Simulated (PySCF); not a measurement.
# NMR shielding calculation of C₃H₆O

C₃H₆O, computed with GIAO PBE0/pcSseg-1 NMR shielding, non-relativistic, gas phase (PySCF 2.14.0).

The geometry comes from this level: PBE0-D3(BJ)/def2-SVP. Figures and captions count atoms from 1; the log counts them from 0 in places.

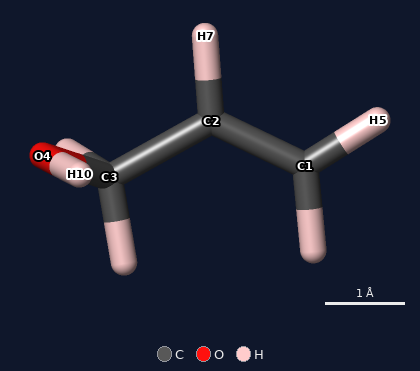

The input geometry (stick view, seen at a tilt; atoms are numbered from 1 in the order of the input). Bond lengths as drawn: C–C 1.33 to 1.50 Å, C–H 1.09 to 1.11 Å, C–O 1.40 Å and H–O 0.96 Å.

Input:
```
{"job": {"xc": "PBE0", "basis": "pcSseg-1", "kind": "nmr", "pop": false}, "charge": 0, "multiplicity": 1}
C      1.510214    -0.435921    -0.007547
C      0.489208     0.419853     0.048202
C     -0.906954     0.115410    -0.398416
O     -1.859538     0.388294     0.596862
H      2.512618    -0.159839     0.330605
H      1.382174    -1.448532    -0.405967
H      0.637312     1.426851     0.458561
H     -0.963113    -0.930356    -0.763272
H     -1.169751     0.761970    -1.253057
H     -1.623288    -0.133074     1.371502
```

The first line tells a small driver script what to run in PySCF; the rest is the geometry in Å.

Run as:
```bash
OMP_NUM_THREADS=1 python <driver script> task.json out
```

What the program printed:
```
coarse grid: 8064 points
cycle   1  E = -192.7646119097  dE =  3.514e-01  |g| = 6.012e-01  |ddm| = 2.614e+00
cycle   2  E = -192.7165876479  dE =  4.802e-02  |g| = 8.088e-01  |ddm| = 9.624e-01
cycle   3  E = -192.8326325223  dE = -1.160e-01  |g| = 7.318e-02  |ddm| = 5.963e-01
cycle   4  E = -192.8336809210  dE = -1.048e-03  |g| = 2.336e-02  |ddm| = 6.977e-02
cycle   5  E = -192.8338177035  dE = -1.368e-04  |g| = 3.658e-03  |ddm| = 2.067e-02
cycle   6  E = -192.8338204029  dE = -2.699e-06  |g| = 1.195e-03  |ddm| = 3.608e-03
final grid: 77064 points
cycle   7  E = -192.8679259694  dE = -1.789e-05  |g| = 7.773e-03  |ddm| = 1.776e-02
cycle   8  E = -192.8679164566  dE =  9.513e-06  |g| = 1.056e-02  |ddm| = 1.175e-02
cycle   9  E = -192.8679385934  dE = -2.214e-05  |g| = 9.662e-04  |ddm| = 7.023e-03
cycle  10  E = -192.8679387951  dE = -2.017e-07  |g| = 1.331e-04  |ddm| = 8.094e-04
cycle  11  E = -192.8679387968  dE = -1.684e-09  |g| = 1.048e-04  |ddm| = 1.630e-04
cycle  12  E = -192.8679387994  dE = -2.670e-09  |g| = 1.363e-05  |ddm| = 7.849e-05
cycle  13  E = -192.8679387995  dE = -4.741e-11  |g| = 1.733e-06  |ddm| = 1.324e-05
```

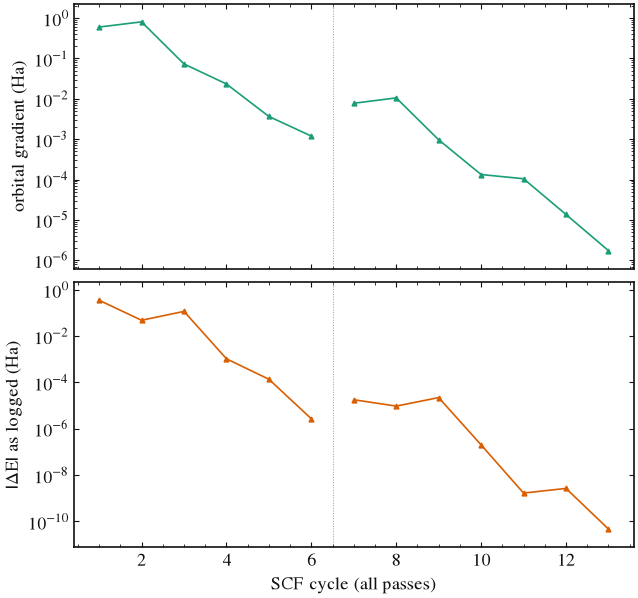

Convergence of the self-consistent field: orbital gradient and size of the energy change against the SCF cycle. The dotted line marks the change from a coarse to the final integration grid. The first 6 cycles use a coarse grid, the final grid takes over at cycle 7, and the field converges after 13 cycles in all.

```
converged SCF energy = -192.8679387995

GIAO shielding tensors (ppm)
atom      isotropic    diamagn.    paramagn.     s11        s22        s33       span
  0 C       60.781     255.349    -194.569    -52.233     76.365    158.210    210.442
  1 C       35.283     256.907    -221.625    -86.873     43.412    149.308    236.182
  2 C      115.392     243.807    -128.415     90.265    110.360    145.550     55.285
  3 O      289.960     387.791     -97.831    255.384    286.746    327.751     72.367
  4 H       25.960      29.430      -3.470     23.291     25.236     29.354      6.063
  5 H       25.853      30.981      -5.128     22.784     25.569     29.205      6.422
  6 H       24.989      31.218      -6.229     22.508     25.065     27.393      4.884
  7 H       27.337      30.259      -2.922     23.510     26.986     31.516      8.006
  8 H       27.003      28.452      -1.450     23.599     26.590     30.819      7.220
  9 H       31.478      32.246      -0.767     23.524     29.052     41.860     18.336
```

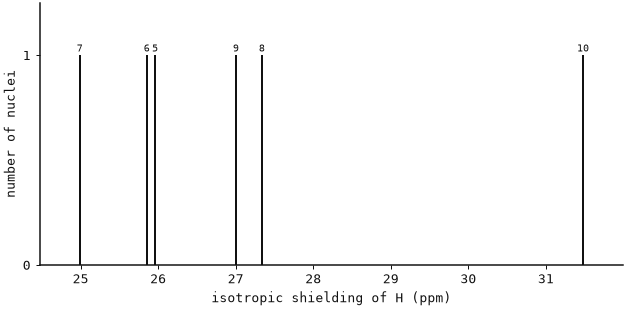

Isotropic shieldings of the hydrogen nuclei in this fixed geometry, labelled by atom number; shielding grows to the right, so chemical shift grows to the left. The least shielded is H7 (25.0 ppm), the most shielded H10 (31.5 ppm).

Summary:

```json
{"quantity": "outcome", "value": "converged"}
{"quantity": "total energy", "value": "−192.867939 hartree"}
{"quantity": "HOMO", "value": "−7.64 eV"}
{"quantity": "LUMO", "value": "−0.03 eV"}
{"quantity": "dipole moment", "value": "1.54 D"}
{"quantity": "isotropic shielding, C", "value": "35.3 to 115.4 ppm"}
{"quantity": "isotropic shielding, O", "value": "290.0 ppm"}
{"quantity": "isotropic shielding, H", "value": "25.0 to 31.5 ppm"}
{"quantity": "hardware", "value": "1 CPU thread, shared host"}
{"quantity": "wall time", "value": "4.7 s"}
{"quantity": "peak memory", "value": "0.47 GiB"}
```

Hardware: one thread of Arm Neoverse V1. The machine was shared with other jobs.
